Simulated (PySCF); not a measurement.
C₅H₉NOSi (SMILES CC(/C=N\[SiH3])=C\C=O)

```yaml
atoms:
  - { symbol: C, position_ang: [-1.0201, 1.6698, -0.9546] }
  - { symbol: C, position_ang: [-0.4550, 0.3549, -0.5281] }
  - { symbol: C, position_ang: [0.7385, -0.0680, -1.2857] }
  - { symbol: N, position_ang: [1.7583, -0.6539, -0.8604] }
  - { symbol: Si, position_ang: [2.4053, -1.1962, 0.6366] }
  - { symbol: C, position_ang: [-0.9392, -0.4477, 0.4354] }
  - { symbol: C, position_ang: [-2.0946, -0.1994, 1.2841] }
  - { symbol: O, position_ang: [-2.4538, -0.9396, 2.1668] }
  - { symbol: H, position_ang: [-1.9740, 1.8882, -0.4865] }
  - { symbol: H, position_ang: [-1.1470, 1.6834, -2.0367] }
  - { symbol: H, position_ang: [-0.3165, 2.4629, -0.6992] }
  - { symbol: H, position_ang: [0.7118, 0.1929, -2.3488] }
  - { symbol: H, position_ang: [3.7711, -0.6818, 0.5698] }
  - { symbol: H, position_ang: [1.7642, -0.7497, 1.8785] }
  - { symbol: H, position_ang: [2.3327, -2.6502, 0.5153] }
  - { symbol: H, position_ang: [-0.4420, -1.3917, 0.6201] }
  - { symbol: H, position_ang: [-2.6468, 0.7380, 1.0834] }
```

Geometry: GFN2-xTB.

Method: PySCF, PBE0/pcSseg-1, SCF density, gas phase, non-relativistic.

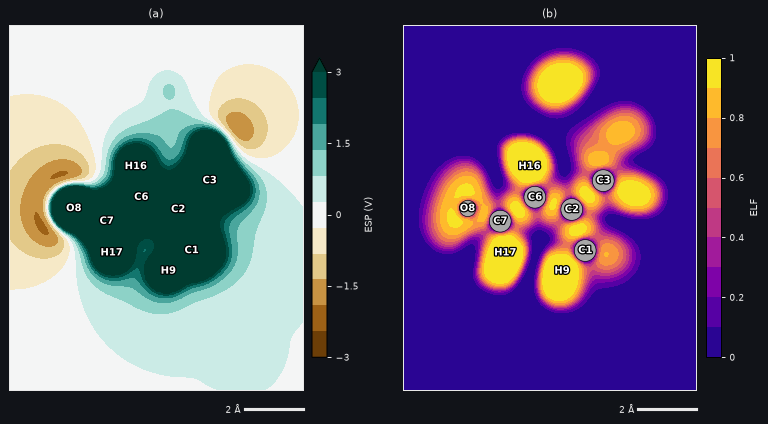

Figure 1. (a) molecular electrostatic potential; (b) electron localisation function on the plane of atoms O8, C7 and H17. Grey discs cover the atomic cores in the ELF map.

### Describe what can be read from this map.

Atoms in the plane: C, O and H.
C–O (1.21 Å): the ELF peaks at about 0.85 between the atoms (a short, multiple covalent bond).
C–C (1.34 Å): the ELF peaks at about 0.95 between the atoms; a short, multiple covalent bond.
C–H (1.08 Å): the ELF climbs to about 1 towards the hydrogen, as it does in any bond to H; a covalent bond by its length.
C–C (1.45 Å): the ELF peaks at about 0.95 between the atoms: a covalent bond.
The ELF also peaks beside O8 and N4, away from the bonds: lone-pair regions.
In this plane, outside the dense part of the molecule, the potential is most negative (−2.1 V) near O8.

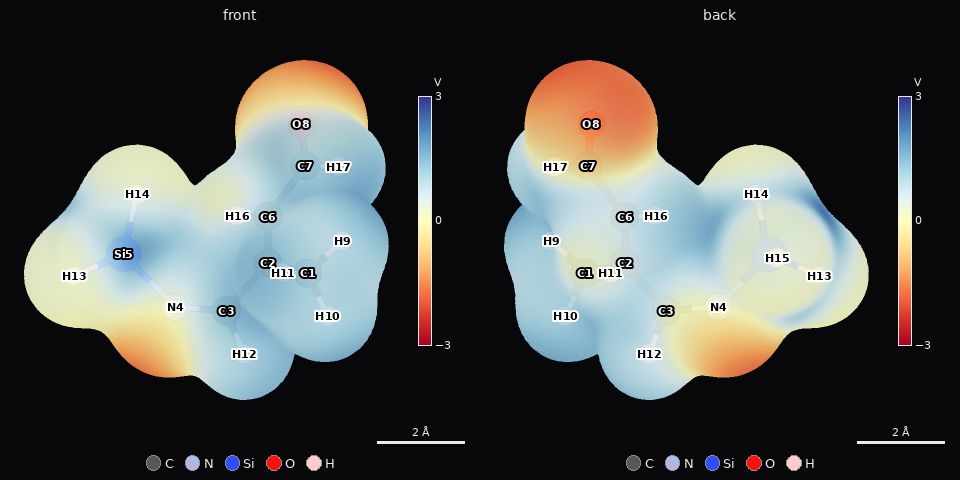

Figure 2. The molecular electrostatic potential painted on the density surface at 0.004 e/bohr³, seen from the front and from behind; red is negative and blue positive.

### Where is the surface potential most negative and most positive?

The most negative region (about −1.8 V) lies over O8, the most positive (about +2.0 V) over Si5. O8 is a likely acceptor of a hydrogen bond.

### What dipole moment does the calculation give?

Its dipole moment is 3.43 D.

Cost: the PBE0/pcSseg-1 NMR shielding run behind this (17 atoms in its input) took 67 s on one thread of Arm Neoverse N1, with a peak memory of 0.86 GiB. The host was shared with other jobs, which can slow a run.
